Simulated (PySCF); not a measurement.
EPR calculation of C₃H₁₁PSi₂ (charge −1)

The run: EPR calculation of C₃H₁₁PSi₂, charge −1, multiplicity 2. Method and program: UKS B3LYP, pcH-1 on C H P Si, non-relativistic, mean-field spin-orbit, GIAO (PySCF 2.14.0).

It belongs to a series of runs on one base structure; here: electron added.

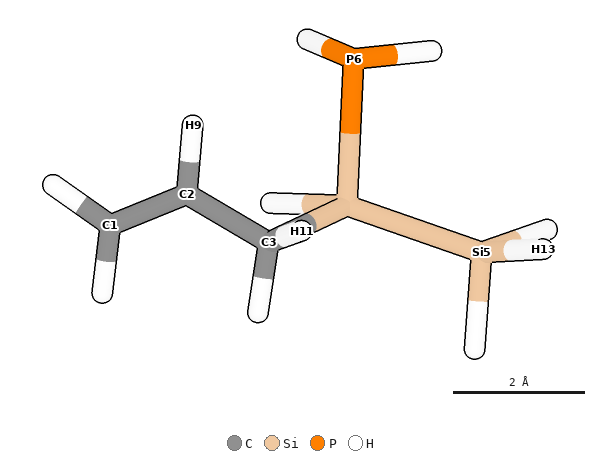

*The structure as given in the input (stick view, seen at a tilt; atoms are numbered from 1 in the order of the input).*

Bond lengths as drawn: C–C 1.33 to 1.46 Å, C–H 1.08 to 1.09 Å, C–Si 1.96 Å, H–P 1.37 to 1.38 Å, H–Si 1.49 to 1.58 Å, P–Si 2.28 Å and Si–Si 2.38 Å.

### Input file
```
{"job": {"kind": "epr", "basis": "pcH-1"}, "charge": -1, "multiplicity": 2}
C     -2.932198    -0.890093     0.062713
C     -1.860734    -0.310313     0.590409
C     -0.492044    -0.829267     0.558811
Si     0.610521     0.208299    -0.692405
Si     2.764622    -0.326578     0.159249
P      0.319745     2.337687     0.061427
H     -2.871728    -1.860985    -0.406126
H     -3.904896    -0.421517     0.062355
H     -1.956119     0.675377     1.039894
H     -0.468444    -1.874136     0.242867
H     -0.035021    -0.761468     1.547783
H     -0.534808     0.261760    -1.778008
H      3.669110    -0.358477     1.373396
H      2.915222    -1.754989    -0.238544
H      3.704508     0.387999    -0.750315
H      1.482938     2.790260    -0.513860
H     -0.417671     2.738471    -1.030633
```

The first line tells a small driver script what to run in PySCF; the rest is the geometry in Å.

Launch command:
```bash
OMP_NUM_THREADS=1 python <driver script> task.json out
```

### Log
```
UKS, coarse grid
  cycle   1  E = -1041.21050997  |g| = 3.69e-01
  cycle   2  E = -1041.18734499  |g| = 4.17e-01
  cycle   3  E = -1041.28272533  |g| = 6.86e-02
  cycle   4  E = -1041.28448280  |g| = 4.07e-02
  cycle   5  E = -1041.28530021  |g| = 9.32e-03
  cycle   6  E = -1041.28534954  |g| = 3.43e-03
  cycle   7  E = -1041.28535602  |g| = 6.31e-04
UKS, final grid
  cycle   1  E = -1041.28537078  |g| = 6.09e-04
  cycle   2  E = -1041.28537068  |g| = 7.80e-04
  cycle   3  E = -1041.28537103  |g| = 1.52e-04
  cycle   4  E = -1041.28537105  |g| = 4.03e-05
  cycle   5  E = -1041.28537105  |g| = 1.92e-05
E = -1041.28537105 Eh   <S^2> = 0.7557 (exact 0.7500)
g shifts (ppm)      1          2          3
  rmc          -113       -113       -113
  gc             11         29         -9
  oz_so        -229        637       2354
  total        -331        553       2232
hyperfine (MHz)  atom isotope    a_iso     a_fc   dipolar eigenvalues
    0   13C       4.94       4.95     -2.16     -1.93      4.09
    1   13C      -0.82      -0.82     -1.38      0.36      1.02
    2   13C      -0.04      -0.05     -1.38      0.00      1.38
    3  29Si    -508.43    -508.81    -54.67     17.17     37.50
    4  29Si    -443.95    -444.27    -46.10     14.45     31.65
    5   31P      62.91      62.79     -7.13      0.07      7.06
    6    1H      -1.16      -1.15     -1.11     -0.34      1.45
    7    1H      -1.54      -1.54     -1.37     -0.39      1.76
    8    1H       0.54       0.54     -1.41     -0.30      1.71
    9    1H       4.46       4.46     -2.21     -0.58      2.79
   10    1H      -0.85      -0.85     -2.96     -0.23      3.18
   11    1H     235.92     235.91     -3.36     -1.01      4.37
   12    1H     194.85     194.84     -3.94     -0.65      4.59
   13    1H     -15.23     -15.24     -4.07     -1.12      5.19
   14    1H     -14.92     -14.93     -4.15     -1.08      5.23
   15    1H       4.51       4.51     -2.37     -0.57      2.94
   16    1H       6.35       6.35     -1.73     -0.66      2.39
```

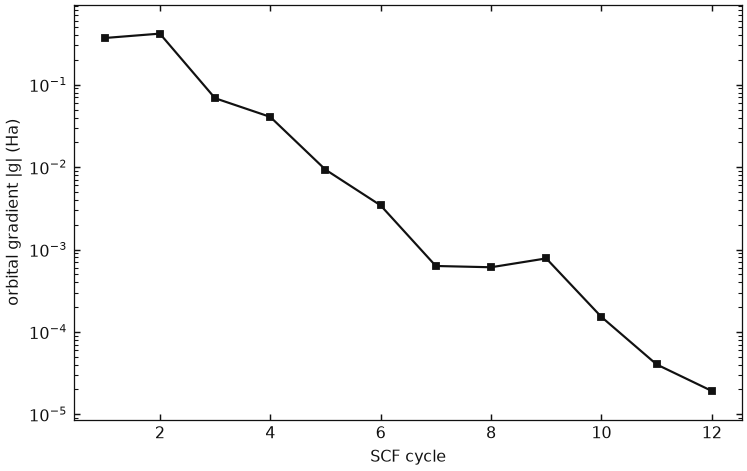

*Convergence of the self-consistent field: orbital gradient |g| against the SCF cycle.*

All cycles printed in the log are drawn one after another.

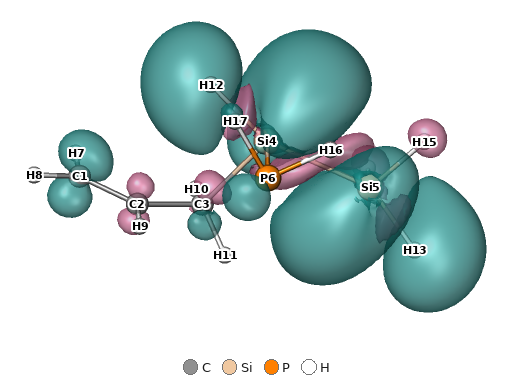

*Isosurfaces of the spin density (α minus β) at +0.005 (teal) and −0.005 e/Å³ (pink), seen from the side.*

The unpaired spin (1 electron) lies mostly on Si4 (about 0.4), Si5 (about 0.3), H12 (about 0.1) and H13 (about 0.1), in electrons by Hirshfeld's partition.

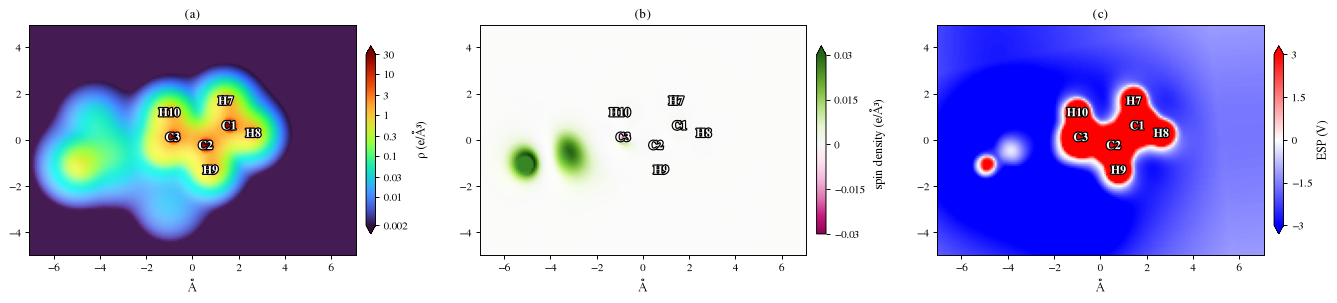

*(a) total electron density; (b) spin density; (c) electrostatic potential on the plane of atoms C2, C1 and H8.*

C–C (1.33 Å): ρ at the midpoint is about 2.3 e/Å³. C–H (1.08 Å): ρ at the midpoint is about 2 e/Å³. The unpaired spin (1 electron) lies mostly on Si4 (about 0.4), Si5 (about 0.3), H12 (about 0.1) and H13 (about 0.1), in electrons by Hirshfeld's partition.

### Summary

```csv
quantity,value
outcome,converged
total energy,−1041.285371 hartree
⟨S²⟩,0.756
isotropic g,2.0031
hardware,"1 CPU thread, shared host"
wall time,1.8 min
peak memory,0.96 GiB
```

Hardware: one thread of Arm Neoverse V1. The machine was shared with other jobs.
